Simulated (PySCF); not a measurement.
## RuFCl: single-point calculation

System: RuFCl.
Method: RKS-based PBE0, Ru def2-TZVP with ECP28, F def2-TZVP, Cl def2-TZVP; non-relativistic Hamiltonian with a scalar-relativistic core potential; density fitting (PySCF 2.14.0).

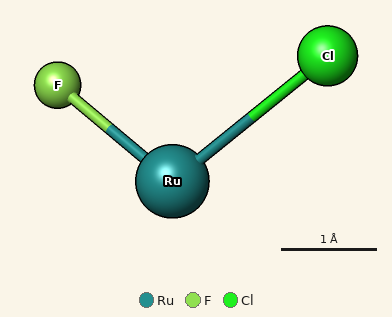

Figure 1. The structure (ball-and-stick view, seen at a tilt). Sticks mark near contacts. Bond lengths as drawn: Cl–Ru 2.24 Å and F–Ru 1.89 Å.

Results in brief:

- outcome: converged
- SCF energy: −654.687404 hartree
- hardware: 2 threads of Arm Neoverse V2, 112 GiB of memory available, shared host
- wall time: 11 s (CPU time 19 s)
- peak memory: 0.41 GiB

The run takes a singlet; with an open-shell metal another spin state may lie lower.

Input file:
```python
from pyscf import gto, scf, dft
mol = gto.M(atom='''
Ru     0.000000     0.000000     0.000000
F     -1.548200     0.000000     1.084100
Cl     1.834900     0.000000     1.284800''',
    basis={'Ru': 'def2-TZVP', 'F': 'def2-TZVP', 'Cl': 'def2-TZVP'},
    ecp={'Ru': 'def2-TZVP'},
    charge=0, spin=0)
mf = dft.RKS(mol, xc='PBE0')
mf.grids.atom_grid = (50, 194)
aux = {'Ru': 'def2-universal-JKFIT', 'F': 'def2-universal-JKFIT', 'Cl': 'def2-universal-JKFIT'}
mf = mf.density_fit(auxbasis=aux)
mf.conv_tol = 1e-08
mf.diis_space = 10
mf.max_cycle = 60
mf.init_guess = 'minao'
mf.verbose = 4
mf.kernel()
```

The script is an equivalent of the set-up of the self-consistent field. The run itself was carried out by a driver, which started from the orbitals of the step before it where there was one and computed the further properties.

Launch command:
```bash
OMP_NUM_THREADS=2 python axn.py task.json out
```

Log:
```
init E= -646.857645294009
  HOMO = -0.57914103480065  LUMO = -0.571701504501843  gap/eV = 0.20244
cycle= 1 E= -653.71109804483  delta_E= -6.85  |g|= 2.12  |ddm|= 4.05
  HOMO = 0.0679727002193362  LUMO = 0.0799020652047448  gap/eV = 0.32461
cycle= 2 E= -644.801146471805  delta_E= 8.91  |g|= 4.55  |ddm|= 8.38
  HOMO = -0.368067183291814  LUMO = -0.337386850157084  gap/eV = 0.83485
cycle= 3 E= -653.999424823771  delta_E= -9.2  |g|= 1.88  |ddm|= 8.29
  HOMO = -0.310693911782108  LUMO = -0.261931911706311  gap/eV = 1.32688
cycle= 4 E= -654.482409643722  delta_E= -0.483  |g|= 0.966  |ddm|= 1.08
  HOMO = -0.255986531864923  LUMO = -0.178454253251356  gap/eV = 2.10976
cycle= 5 E= -654.673581356924  delta_E= -0.191  |g|= 0.206  |ddm|= 0.57
  HOMO = -0.250501664662466  LUMO = -0.16430111599525  gap/eV = 2.34564
cycle= 6 E= -654.684226466228  delta_E= -0.0106  |g|= 0.0913  |ddm|= 0.25
  HOMO = -0.247919949053201  LUMO = -0.161149801251344  gap/eV = 2.36114
cycle= 7 E= -654.686393027583  delta_E= -0.00217  |g|= 0.0327  |ddm|= 0.0897
  HOMO = -0.250914659987072  LUMO = -0.164219320039424  gap/eV = 2.35910
cycle= 8 E= -654.686887521393  delta_E= -0.000494  |g|= 0.0213  |ddm|= 0.0544
  HOMO = -0.253428204820382  LUMO = -0.167164090328381  gap/eV = 2.34737
cycle= 9 E= -654.687264358914  delta_E= -0.000377  |g|= 0.008  |ddm|= 0.0643
  HOMO = -0.25431218499053  LUMO = -0.168241665771637  gap/eV = 2.34210
cycle= 10 E= -654.687381616572  delta_E= -0.000117  |g|= 0.00405  |ddm|= 0.0507
  HOMO = -0.253510709516882  LUMO = -0.167984003636182  gap/eV = 2.32730
cycle= 11 E= -654.687396416799  delta_E= -1.48e-05  |g|= 0.00186  |ddm|= 0.0136
  HOMO = -0.253332597263349  LUMO = -0.168175571465834  gap/eV = 2.31724
cycle= 12 E= -654.687402605082  delta_E= -6.19e-06  |g|= 0.000929  |ddm|= 0.0116
  HOMO = -0.253334817019298  LUMO = -0.168307500313135  gap/eV = 2.31371
cycle= 13 E= -654.687403865043  delta_E= -1.26e-06  |g|= 0.000318  |ddm|= 0.0054
  HOMO = -0.253340447299784  LUMO = -0.168358689782899  gap/eV = 2.31247
cycle= 14 E= -654.687404347973  delta_E= -4.83e-07  |g|= 0.000167  |ddm|= 0.00313
  HOMO = -0.253329357448095  LUMO = -0.168353314677008  gap/eV = 2.31232
cycle= 15 E= -654.687404448092  delta_E= -1e-07  |g|= 8.46e-05  |ddm|= 0.0015
  HOMO = -0.253326310163035  LUMO = -0.168346885949194  gap/eV = 2.31241
cycle= 16 E= -654.687404456748  delta_E= -8.66e-09  |g|= 2.54e-05  |ddm|= 0.000458
  HOMO = -0.253334790467695  LUMO = -0.168352597777388  gap/eV = 2.31248
```

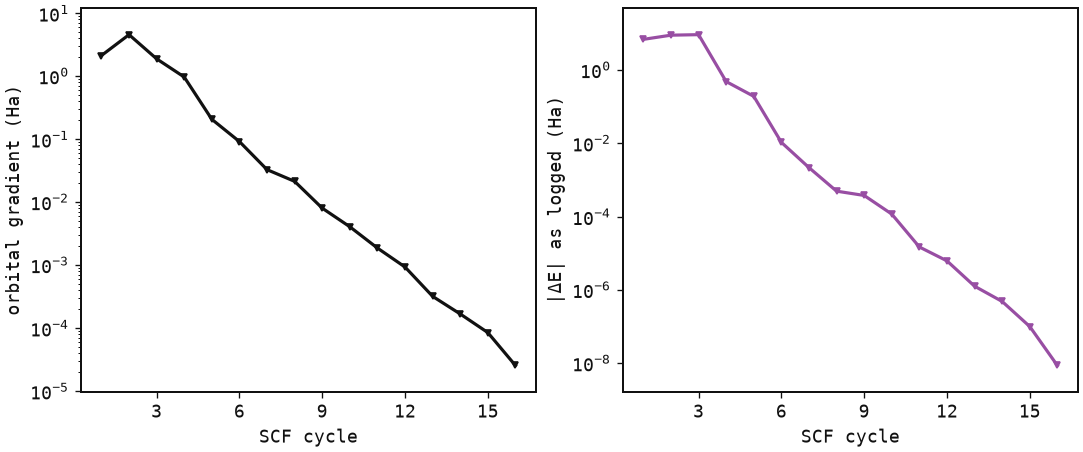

Figure 2. Convergence of the self-consistent field: orbital gradient and size of the energy change against the SCF cycle. The residual comes down, with one marked jump up, by a factor of about 2, at step 2.

```
Extra cycle  E= -654.687404456535  delta_E= 2.13e-10  |g|= 5.21e-05  |ddm|= 6.68e-05
converged SCF energy = -654.687404456535
```
